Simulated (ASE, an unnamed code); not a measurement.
## Electronic structure of twisted Ti2CO2 MXene alternating trilayer, 6.01° (1365 atoms)

Wanted: forces and levels of twisted Ti2CO2 MXene alternating trilayer, 6.01° (1365 atoms).

Program: the unnamed code. Level of theory: Kohn-Sham DFT, r2SCAN+D4, PAW (set soft_2), localised support functions (medium). Results are calculated unless marked as measured.

### Step 1. The structure

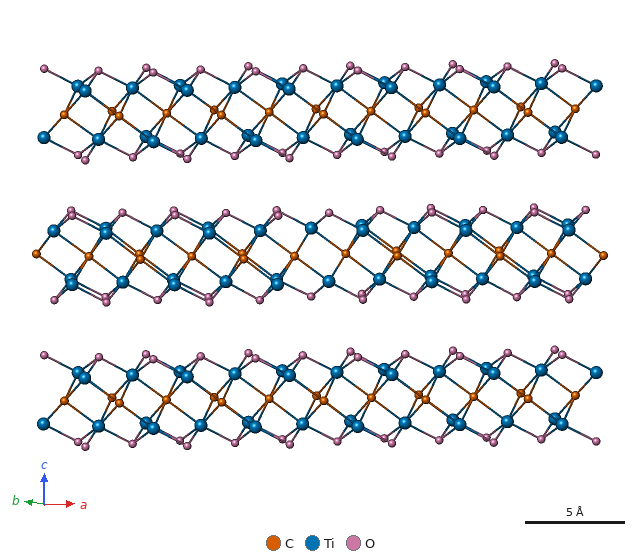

The cell as given, in part (carbon orange, titanium blue, oxygen pink). Drawn is a slice 4 Å thick, seen along the normal of the ac plane.

The cell holds 1365 atoms: 273 C, 546 Ti and 546 O. Its edges and angles: a = 28.904 Å, b = 28.904 Å, c = 31.110 Å, α = 90.0°, β = 90.0°, γ = 120.0°. It derives from Ti2CO2 (Ti2CO2 MXene). Ti2CO2 MXene (a = 3.03 Å) under Ti2CO2 MXene (a = 3.03 Å), alternating trilayer, commensurate cell of 91 unit cells a layer, twist 6.01 deg; facing planes 2.9, 2.89 Å apart; 12 Å of vacuum; layers as built, displaced by a Gaussian of 0.01 Å. Regions: layer 1, 455 atoms (91 C, 182 Ti and 182 O); layer 2, 455 atoms (91 C, 182 Ti and 182 O); layer 3, 455 atoms (91 C, 182 Ti and 182 O). Vacuum lies along c.

What the set-up can't give: Beside vacuum, support functions can miss their usual error bounds without a warning. The main run has no spin polarisation, so moments on Ti can't form in it, and no Hubbard term. The Brillouin zone is sampled at Γ only, in a cell whose shortest periodic width is 25 Å.

### Step 2. Support functions medium

The electrons are solved once, with the atoms held.

input.yaml

```yaml
crystal:
  lattice:
    - [28.9044, 0.0, 0.0]
    - [-14.4522, 25.03194, 0.0]
    - [0.0, 0.0, 31.11]
  atoms:
    - { symbol: C, position: [0.01054, 0.82395, 0.2643] }
    - { symbol: Ti, position: [0.06976, 0.88637, 0.30633] }
    - { symbol: Ti, position: [0.07379, 0.82762, 0.22285] }
    - { symbol: O, position: [0.0737, 0.8288, 0.33614] }
    - { symbol: O, position: [0.06919, 0.88643, 0.19279] }
    - { symbol: C, position: [0.0652, 0.94451, 0.26448] }
    - { symbol: Ti, position: [0.12488, 0.00791, 0.30643] }
    - { symbol: Ti, position: [0.128, 0.94861, 0.22217] }
    - { symbol: O, position: [0.128, 0.94898, 0.335] }
    - { symbol: O, position: [0.12534, 0.00812, 0.19281] }
    - { symbol: C, position: [0.02218, 0.64864, 0.26395] }
    - { symbol: Ti, position: [0.07979, 0.71038, 0.30686] }
    - { symbol: Ti, position: [0.08406, 0.65213, 0.22194] }
    - { symbol: O, position: [0.08378, 0.65188, 0.33525] }
    - { symbol: O, position: [0.08053, 0.71114, 0.19297] }
    - { symbol: C, position: [0.0771, 0.76883, 0.26466] }
    - { symbol: Ti, position: [0.13534, 0.83178, 0.30637] }
    - { symbol: Ti, position: [0.13893, 0.77235, 0.2218] }
    - { symbol: O, position: [0.13891, 0.77274, 0.33539] }
    - { symbol: O, position: [0.13564, 0.83177, 0.19289] }
    - { symbol: C, position: [0.13196, 0.88994, 0.26452] }
    - { symbol: Ti, position: [0.19056, 0.95271, 0.30659] }
    - { symbol: Ti, position: [0.19398, 0.89291, 0.22232] }
    - { symbol: O, position: [0.19418, 0.89383, 0.33554] }
    - { symbol: O, position: [0.1913, 0.95261, 0.19287] }
    - { symbol: C, position: [0.03279, 0.4726, 0.26456] }
    - { symbol: Ti, position: [0.09199, 0.53474, 0.30657] }
    - { symbol: Ti, position: [0.09532, 0.47619, 0.22228] }
    - { symbol: O, position: [0.09597, 0.4766, 0.33583] }
    - { symbol: O, position: [0.09229, 0.53546, 0.1925] }
    - { symbol: C, position: [0.08821, 0.5933, 0.26408] }
    - { symbol: Ti, position: [0.1465, 0.65574, 0.30639] }
    [... 1327 atom lines left out ...]
    - { symbol: O, position: [0.99219, 0.1161, 0.66463] }
    - { symbol: C, position: [0.98878, 0.17585, 0.73653] }
    - { symbol: Ti, position: [0.04795, 0.2382, 0.77763] }
    - { symbol: Ti, position: [0.05166, 0.17948, 0.69333] }
    - { symbol: O, position: [0.05087, 0.17934, 0.80666] }
    - { symbol: O, position: [0.04705, 0.23772, 0.66477] }
kpoints:
  mp_grid: { grid: [1, 1, 1] }
hamiltonian:
  xc: r2scan
  dispersion: d4
scf:
  occupations: { method: gaussian, width: 0.025 }
  eigensolver: { kind: { support_functions: { accuracy: medium } } }
  mixing: { beta: 0.2 }
  max_iter: 150
output:
  forces: true
```

Started as:

```
dft run input.yaml --threads 32 --pin off --max-ram 92160MiB --backend cuda --events-out ev --progress --plain --runs-dir out --max-vram 78GiB
```

Log:

```text
Warning: scf.eigensolver.kind.support_functions: disabling space-group detection — the functions' gradient is summed over unrotated k-points, so no spatial operation reduces the k-mesh or symmetrises the density; time reversal is kept, so that k and −k are solved as one point where they differ and the mesh holds both, and exact exchange and, on two spinor components, a DFT+U term hold to it where the run has them: [...]
settings of this run that can trade accuracy for cost: scf.eigensolver.kind.support_functions [...]
Engine: dft, aarch64-unknown-linux-gnu
Pseudopotentials: kind: paw
Pseudopotential: C, paw, valence charge 4, recommended cutoff 500 eV (meta_gga), C.paw
Pseudopotential: Ti, paw, valence charge 12, recommended cutoff 500 eV (meta_gga), Ti.paw
Pseudopotential: O, paw, valence charge 6, recommended cutoff 500 eV (meta_gga), O.paw
[... 6 lines on functional and potentials left out ...]
device memory: the entry about to start is reckoned to put 75.9 GiB on a device that reports 122.1 GiB free (of which the cap on the GPU budget leaves the run 78.0 GiB)
GPU FFT provider: cuFFT
GPU libraries: cuBLAS 13.8.1, cuFFT 12.4.0, cuSOLVER 12.3.2
GPU matrix products: emulated (plane waves: as basis.precision tells), large ones in fixed point in workspaces of 1.00 GiB
Crystal: 1365 atoms, lattice volume = 22509.118 Å³
Basis set: ecut = 500 eV, 571595 PW (Γ), exchange–correlation on 810×810×810 points (27 copies of the dense FFT grid, shifted against one another)
Bands: 6552, of which v1, the nominal top of the filled ones, is band 5460 counted from 1 (5459 counted from 0)
Symmetry: 1 space group operations
k-points: 1
[... 10 lines on functional and potentials left out ...]
Initial density: superposition of atomic densities (neutral atoms: chi_scale 0, normalization atom)
Initial wavefunctions: pseudopotential atomic-orbital guess
GPU buffer pool allocated for 19683000 grid points (all kernels)
Functional: x = r2scan, c = r2scan; τ floored in thin density (d = 2e-4 eV/Å³)
SCF iter   1: F=—  HF=-1749775.104292 eV  |F-HF|=—  |Δ(HF+E_count)|=         —  Δρ=1.79e-1  dr2=8.68e3  dr2_τ=6.78e2  ethr=1.00e-1
preconditioner: auto → Resta (q_TF=auto, 2.418 Å⁻¹)  ε∞=12.1  [insulator: Δε(μ)=2.990 eV  Ē_g=12.008 eV  σ=0.025 eV  W_gap=1.00  n_scr=5386 (ndim 8)  ℏωp=20.0 eV  f_vac=0.303  D(μ)=0.00/eV (n_scr^D=0)  ε∞_Penn≈3.8  vacuum switching on, ρ_ref=2.6e-3 e/Å³]
SCF iter   2: F=—  HF=-1748844.357415 eV  |F-HF|=—  |Δ(HF+E_count)|=    9.31e2  Δρ=1.09e-1  dr2=3.51e3  dr2_τ=7.56e1  ethr=7.95e-2
SCF iter   3: F=—  HF=-1748447.377428 eV  |F-HF|=—  |Δ(HF+E_count)|=    3.97e2  Δρ=6.62e-2  dr2=1.39e3  dr2_τ=2.23e1  ethr=3.21e-2  κ⁻¹=1.0e0(r=1)
SCF iter   4: F=—  HF=-1748291.314071 eV  |F-HF|=—  |Δ(HF+E_count)|=    1.56e2  Δρ=3.19e-2  dr2=2.76e2  dr2_τ=1.93e0  ethr=1.27e-2  κ⁻¹=1.8e-3(r=2)
SCF iter   5: F=—  HF=-1748300.787898 eV  |F-HF|=—  |Δ(HF+E_count)|=    9.47e0  Δρ=2.27e-2  dr2=1.74e2  dr2_τ=5.94e-1  ethr=2.53e-3  κ⁻¹=1.8e-3(r=3)
SCF iter   6: F=—  HF=-1748297.127719 eV  |F-HF|=—  |Δ(HF+E_count)|=    3.66e0  Δρ=9.50e-3  dr2=4.71e1  dr2_τ=2.81e-1  ethr=1.59e-3  κ⁻¹=5.7e-4(r=4)
SCF iter   7: F=—  HF=-1748294.045580 eV  |F-HF|=—  |Δ(HF+E_count)|=    3.08e0  Δρ=6.69e-3  dr2=2.27e1  dr2_τ=2.74e-1  ethr=4.31e-4  κ⁻¹=1.6e-4(r=5)
SCF iter   8: F=—  HF=-1748290.661730 eV  |F-HF|=—  |Δ(HF+E_count)|=    3.38e0  Δρ=5.62e-3  dr2=9.15e0  dr2_τ=3.07e-2  ethr=2.08e-4  κ⁻¹=3.9e-5(r=6)
SCF iter   9: F=—  HF=-1748290.461425 eV  |F-HF|=—  |Δ(HF+E_count)|=   2.00e-1  Δρ=5.19e-3  dr2=5.66e0  dr2_τ=6.18e-3  ethr=8.38e-5  κ⁻¹=1.8e-5(r=7)
SCF iter  10: F=—  HF=-1748292.243944 eV  |F-HF|=—  |Δ(HF+E_count)|=    1.78e0  Δρ=1.36e-3  dr2=8.16e-1  dr2_τ=2.13e-2  ethr=5.19e-5  κ⁻¹=2.2e-6(r=7)
[...]
SCF iter  17: F=—  HF=-1748292.873979 eV  |F-HF|=—  |Δ(HF+E_count)|=   1.75e-2  Δρ=1.34e-4  dr2=4.14e-3  dr2_τ=3.14e-5  ethr=7.17e-8  κ⁻¹=7.4e-5(r=7)
SCF iter  18: F=—  HF=-1748292.892858 eV  |F-HF|=—  |Δ(HF+E_count)|=   1.89e-2  Δρ=8.47e-5  dr2=1.58e-3  dr2_τ=6.43e-5  ethr=3.79e-8  κ⁻¹=1.8e-4(r=7)
SCF iter  19: F=—  HF=-1748292.899973 eV  |F-HF|=—  |Δ(HF+E_count)|=   7.12e-3  Δρ=4.71e-5  dr2=4.73e-4  dr2_τ=3.36e-5  ethr=1.45e-8  κ⁻¹=3.1e-4(r=7)
SCF iter  20: F=—  HF=-1748292.905253 eV  |F-HF|=—  |Δ(HF+E_count)|=   5.28e-3  Δρ=3.99e-5  dr2=2.61e-4  dr2_τ=4.65e-6  ethr=4.33e-9  κ⁻¹=2.0e-4(r=7)
SCF iter  21: F=—  HF=-1748292.909901 eV  |F-HF|=—  |Δ(HF+E_count)|=   4.65e-3  Δρ=2.56e-5  dr2=1.09e-4  dr2_τ=8.34e-6  ethr=2.39e-9  κ⁻¹=1.7e-4(r=7)
SCF iter  22: F=—  HF=-1748292.913628 eV  |F-HF|=—  |Δ(HF+E_count)|=   3.73e-3  Δρ=1.62e-5  dr2=5.06e-5  dr2_τ=3.47e-6  ethr=9.97e-10  κ⁻¹=2.9e-4(r=7)
SCF iter  23: F=—  HF=-1748292.916973 eV  |F-HF|=—  |Δ(HF+E_count)|=   3.34e-3  Δρ=8.19e-6  dr2=2.20e-5  dr2_τ=1.04e-6  ethr=4.63e-10  κ⁻¹=3.1e-4(r=7)
SCF iter  24: F=—  HF=-1748292.916937 eV  |F-HF|=—  |Δ(HF+E_count)|=   3.65e-5  Δρ=5.39e-6  dr2=1.21e-5  dr2_τ=2.25e-7  ethr=2.01e-10  κ⁻¹=2.7e-4(r=7)
SCF iter  25: F=—  HF=-1748292.916972 eV  |F-HF|=—  |Δ(HF+E_count)|=   3.57e-5  Δρ=4.66e-6  dr2=8.26e-6  dr2_τ=2.08e-8  ethr=1.11e-10  κ⁻¹=1.9e-4(r=7)
SCF iter  26: F=-1748292.917001 eV  HF=-1748292.916993 eV  |F-HF|=7.69e-6  |Δ(HF+E_count)|=   2.04e-5  Δρ=3.24e-6  dr2=5.14e-6  dr2_τ=2.91e-8  ethr=7.56e-11
SCF 1 converged in 26 iterations: F = -1748292.999306 eV  dr2 = 5.14e-6
  greatest PAW one-centre occupation: 1.000 electrons in one spin orbital (limit 2), on the Ti atom at site 601 (counted from 0), in its partial waves of l = 1
SCF converged after 26 iterations
Stability not checked: this state was not tested for a lower state beside it, because the mixer in use, unlike msr1, does not test its closes by its own steps (another_mixer; see scf.mixing.algorithm and scf.lower_state_search)
Free energy (F): -1748292.999306 eV
Harris-Foulkes:  -1748292.999299 eV  (|F-HF|=7.69e-6)
Internal energy: -1748292.999306 eV  (E = F + TS)
E sigma→0 (E₀):  -1748292.999306 eV
Fermi energy:    5.699210 eV
--- Per-component energies (eV) ---
  E_band       = -169306.722706
  E_kinetic    = 269396.625763
  E_local      = -8231880.119977  (includes V_loc(G=0)·N_el)
  E_nonlocal   = 34641.619503
  E_softening  = -0.071605  (part of E_nonlocal)
  E_grid_corr  = -0.303861  (part of E_nonlocal)
  E_hartree    = 4008163.353255
  E_xc         = -104612.957362
  E_vxc        = -149322.694420  (∫ρ·V_xc dr)
  E_paw        = -690504.667454  (= ΣΔE_a)
  E_vpaw       = -118196.809859  (= ΣTr[D̂ρ^β])
  E_aug_tail   = 0.657753  (compensation charges beyond the density's cutoff)
  E_vtau       = 9731.447336  (kinetic-family band-sum trace: ∫τ·v_τ [+ j·A + Jᵃ·Aᵃ] dr)
  E_ewald      = 2966763.135017
  E_disp       = -97.972925  (pairwise vdW)
  E_core_change = -162.590573  (= ΣΔE_core)
  E_smearing   = -0.000000  (= −TS)
  E_closure    = 0.000000  (closes the sum)
  E_support_correction = -0.082306  (second-order, or where that is not computed along the SCF)
  E_support_correction_error = 8.2e-3  (of E_support_correction; not in F)
  Σ components = -1748292.999306   (vs F -1748292.999306, Δ=0.00e0)
--- Forces (eV/Å), atoms counted from 1 ---
[... 1365 lines of forces left out ...]
  max |Σ_I F_I| component: 3.47e-3 eV/Å
--- Band table (eV) ---
[... left out ...]
  guard bands above this table: 948 of the run's 6552 bands (output.publish_guard_bands: true publishes all)
```

Elapsed: 2.6 min, on 1 × NVIDIA GB200 with 32 threads of Arm Neoverse V2, shared host; peak memory 23 GiB.

That memory is the host's; the program planned up to 75.9 GiB on the GPU. Forces of this run were stored rounded, and per-atom blocks of the log weren't kept.

The program notes that the band table was not solved further than the SCF left it and it switched symmetry off.

Numbers from this run:

* free energy: -1748292.9993 eV
* free energy per atom: -1280.8007 eV/atom
* SCF cycles: 26
* r.m.s. force component: 0.2353 eV/Å
* longest force: 0.8945 eV/Å
* Fermi energy: 5.699 eV
* gap (highest filled to lowest empty level): 0.4928 eV

Length of the force by element:

```tsv
element	coordination	atoms	mean length of the force (eV/Å)	spread	least	most
C	all	273	0.281	0.115	0.0319	0.738
O	all	546	0.438	0.142	0.0762	0.894
Ti	all	546	0.368	0.148	0.0139	0.811
```

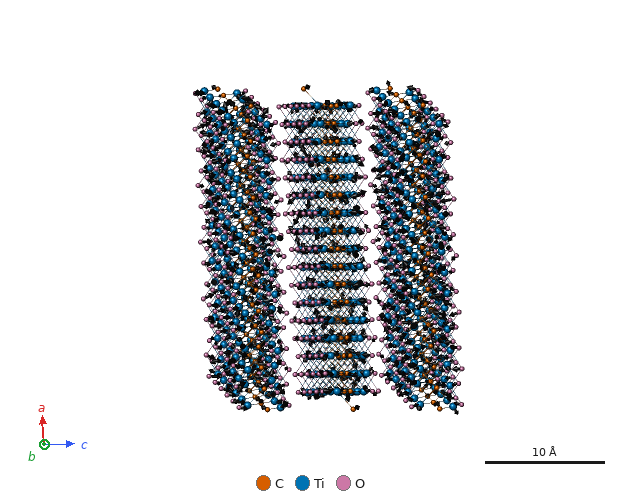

Forces as arrows; the longest in the cell is 0.895 eV/Å. Some periodic images of atoms are drawn too.

By region:

```tsv
region	atoms	mean length of the force (eV/Å)
layer 1	455	0.378
layer 2	455	0.374
layer 3	455	0.383
```

The levels nearest the highest filled one (over half full), pooled over k-points and spins:

```tsv
level less the highest filled one (eV)	occupation
-0.0354	2
-0.0286	2
-0.0146	2
-0.009	2
-0.0036	2
0	2
0.493	0
0.507	0
0.518	0
0.519	0
0.520	0
0.522	0
```

### Step 3. Distances and neighbours

Bonds and neighbours are counted at the geometry of the runs.

Normalised to the volume that the atoms fill. g(r), total and by pair (bins of 0.2 Å):

```tsv
r (Å)	total	O-O	O-Ti	O-C	Ti-Ti	Ti-C	C-C
1.90	2.69	0.00	8.40	0.00	0.00	0.00	0.00
2.10	2.00	0.00	0.20	0.00	0.00	12.10	0.00
2.30	0.32	0.00	0.00	0.00	0.00	1.97	0.00
2.50	0.00	0.00	0.00	0.00	0.00	0.00	0.00
2.70	0.03	0.00	0.00	0.22	0.00	0.00	0.00
2.90	1.40	0.32	0.00	8.15	0.17	0.00	0.26
3.10	3.46	7.54	0.00	0.00	10.52	0.00	14.35
3.30	0.06	0.40	0.00	0.00	0.00	0.00	0.00
3.50	0.47	0.30	1.31	0.00	0.00	0.00	0.00
3.70	1.50	0.31	2.15	0.00	0.00	4.80	0.00
3.90	0.14	0.33	0.29	0.00	0.00	0.00	0.00
4.10	0.76	0.28	0.29	3.90	0.00	0.00	0.00
4.30	0.40	0.24	0.27	0.00	1.70	0.00	0.00
4.50	0.14	0.28	0.27	0.00	0.05	0.00	0.00
4.70	2.54	1.67	6.34	0.00	0.11	1.39	0.00
4.90	0.86	0.29	0.24	0.00	0.23	4.39	0.00
5.10	0.99	0.25	0.24	5.30	0.23	0.00	0.00
5.30	1.56	2.65	0.22	0.43	5.04	0.00	4.87
5.50	0.20	0.22	0.21	0.44	0.19	0.00	0.00
5.70	0.38	1.26	0.21	0.42	0.24	0.00	0.00
5.90	0.19	0.19	0.20	0.39	0.19	0.00	0.00
6.10	0.96	1.98	0.18	0.40	2.01	0.34	3.64
6.30	1.33	0.43	3.46	0.38	0.18	0.38	0.00
6.50	1.03	1.58	0.39	0.35	0.18	3.59	0.00
6.70	0.76	0.19	0.36	3.33	0.19	0.32	0.00
6.90	0.57	0.17	0.55	0.34	1.58	0.37	0.00
7.10	1.05	0.15	2.14	0.33	0.18	1.63	0.00
7.30	0.50	0.26	0.33	1.57	0.25	0.32	0.21
```

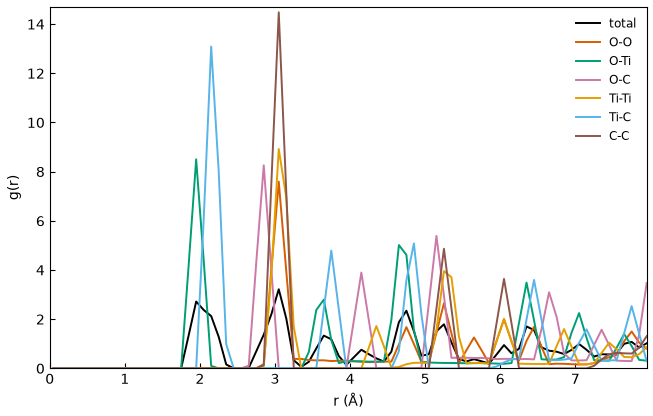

Pair distribution functions, lightly smoothed.

Bonds by pair of elements; cutoffs follow the first minimum of g(r), held within bounds set by covalent radii, and pairs that aren't listed don't count as bonded:

```tsv
pair A-B	cutoff (Å)	bonds	mean length (Å)	spread (Å)	shortest (Å)	B about A	A about B
O-Ti	2.64	1638	1.97	0.014	1.91	3	3
Ti-C	2.64	1638	2.19	0.014	2.13	3	6
```

How many atoms have how many bonded neighbours:

```tsv
element	mean	3	6
C	6	0	273
O	3	546	0
Ti	6	0	546
```

Bond angles, per cent of each kind in bins of 5°:

```tsv
angle (°)	C-Ti-O	Ti-C-Ti	C-Ti-C	O-Ti-O	Ti-O-Ti
80–85	12.0	0.0	0.0	0.0	0.0
85–90	54.7	40.0	100.0	0.0	0.0
90–95	0.0	40.0	0.0	0.0	0.0
95–100	0.0	0.0	0.0	26.2	26.1
100–105	0.0	0.0	0.0	73.8	73.9
105–110	0.0	0.0	0.0	0.0	0.0
110–115	0.0	0.0	0.0	0.0	0.0
115–120	0.0	0.0	0.0	0.0	0.0
120–125	0.0	0.0	0.0	0.0	0.0
125–130	0.0	0.0	0.0	0.0	0.0
130–135	0.0	0.0	0.0	0.0	0.0
135–140	0.0	0.0	0.0	0.0	0.0
140–145	0.0	0.0	0.0	0.0	0.0
145–150	0.0	0.0	0.0	0.0	0.0
150–155	0.0	0.0	0.0	0.0	0.0
155–160	0.0	0.0	0.0	0.0	0.0
160–165	0.0	0.0	0.0	0.0	0.0
165–170	6.1	0.0	0.0	0.0	0.0
170–175	27.2	0.0	0.0	0.0	0.0
175–180	0.0	20.0	0.0	0.0	0.0
```

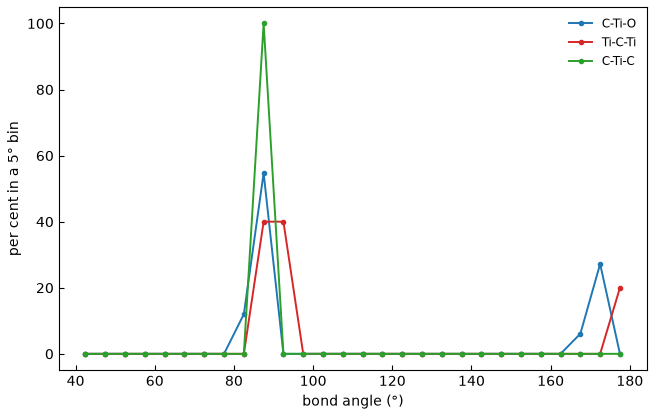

Distributions of the most common bond angles.

Bond angles (no mean is given where the spread exceeds 20°):

```tsv
angle	count	mean (°)	spread (°)
C-Ti-O	4914	-	-
Ti-C-Ti	4095	-	-
C-Ti-C	1638	87.8	0.5
O-Ti-O	1638	100	0.6
Ti-O-Ti	1638	100	0.6
```

With the cutoffs above, all C atoms have 6, all O atoms have 3 and all Ti atoms have 6 bonded neighbours.

The surroundings of O825, which bears the longest force, nearest first, numbered as they follow in the input and with coordinates relative to it.

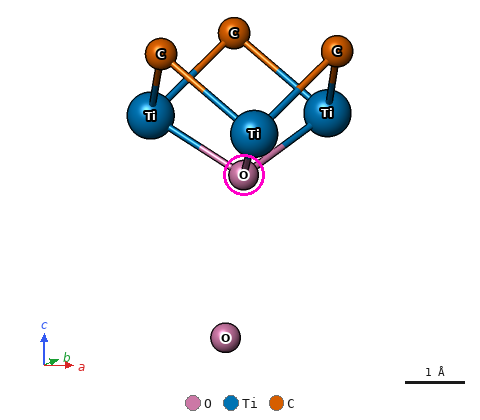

The atoms of the table, within 2.9 Å (arrows a, b, c point along x, y, z); some may hide others; the central atom is ringed.

```tsv
atom	x	y	z	distance (Å)	bonds	Fx	Fy	Fz (eV/Å)
O825	0.00	0.00	0.00	0.00	3	0.21	0.01	0.87
Ti823	0.81	-1.56	0.93	1.99	6	-0.33	0.12	-0.29
Ti788	-1.75	0.08	0.94	1.99	6	0.58	0.31	-0.36
Ti828	0.96	1.49	0.94	2.01	6	-0.30	-0.36	-0.45
C821	-0.95	-1.45	2.22	2.82	6	0.19	-0.18	0.33
C826	-0.79	1.55	2.24	2.84	6	0.17	0.32	0.03
C861	1.76	-0.08	2.24	2.85	6	0.06	-0.24	0.10
O359	-0.45	0.29	-2.87	2.92	3	-0.26	-0.10	-0.39
```

The column of bonds counts only the pairs O-Ti within 2.64 Å, Ti-C within 2.64 Å; other neighbours, such as metal atoms beside each other in a compound, aren't counted, and periodic images can show an atom twice.

### Step 4. Outcome

| Property | Result |
| --- | --- |
| free energy per atom | -1280.8007 eV/atom |
| r.m.s. force component | 0.2353 eV/Å |
| gap (highest filled to lowest empty level) | 0.4928 eV |
| wall time of the 1 DFT run | 2.6 min |

**Reading.** Between filled and empty levels lie 0.493 eV (at Γ alone); a semilocal functional tends to put such gaps too low. With the cutoffs above, all C atoms have 6, all O atoms have 3 and all Ti atoms have 6 bonded neighbours.

Caveats: The geometry was built by rule, was displaced at random and isn't relaxed at this level: its force components are 0.24 eV/Å r.m.s.

[Logs are printed without paths, hosts, clocks, repeated set-up lines and the standing remarks that a program may print on its own settings, such as how far it seeks lower states.]

[Hosts, paths, dates, database ids (printed as entryN), source tags and the programs' standing remarks are cut or masked in the printed files.]
